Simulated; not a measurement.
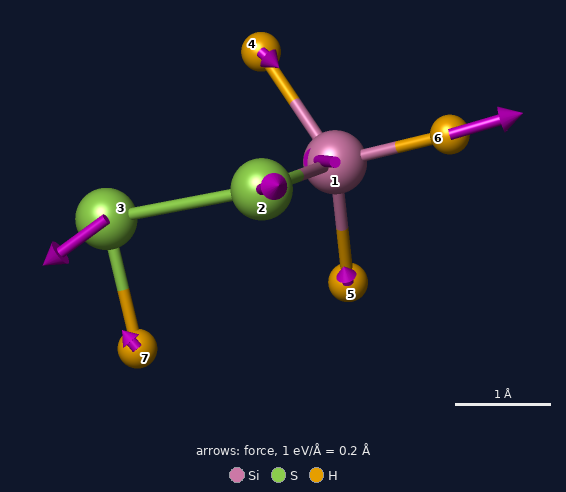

Starting geometry of SiH4S2 with the computed forces as purple arrows. The picture is a ball-and-stick view, seen from a free direction.

Level of theory: RKS PBE-D4/def2-SVP. (force threshold 0.03 eV/Å; at most 250 steps)

Is this structure relaxed? If not, where do the atoms go?

It isn't relaxed: the largest force vector, on Si1, is 4.63 eV/Å. The final displacements follow the starting forces only in part (cosine between the two patterns 0.40). Over 7 accepted moves (9 points after the start) the energy falls by 1.534 eV. Largest force component: 4.3 eV/Å at the start, 0.004 eV/Å at the end. The line search rejected the trial steps at points 4, 8 of the run, counted from 0. H7 moves most after the best rigid fit: 0.52 Å. Largest moves by element: H 0.52 Å, S 0.45 Å, Si 0.21 Å. Near-neighbour distances that change, for instance: Si1–S3 2.599 → 3.220 Å, Si1–S2 2.005 → 2.173 Å, Si1–H6 1.355 → 1.506 Å, S2–S3 1.969 → 2.118 Å. Bond angles that change, for instance: Si1–S2–S3 81.7° → 97.3°, S2–Si1–H6 90.6° → 105.5°, H4–Si1–H6 118.0° → 110.2°.

Time and hardware: the run behind this (7 atoms in its input) took 21 s on 2 threads of Intel Xeon at 2.5 GHz. Launch command: `dft run in.yaml --threads 2 --pin off --events-out ev --progress --plain --max-ram 4352MiB`. The host was shared, and the program was a development build.
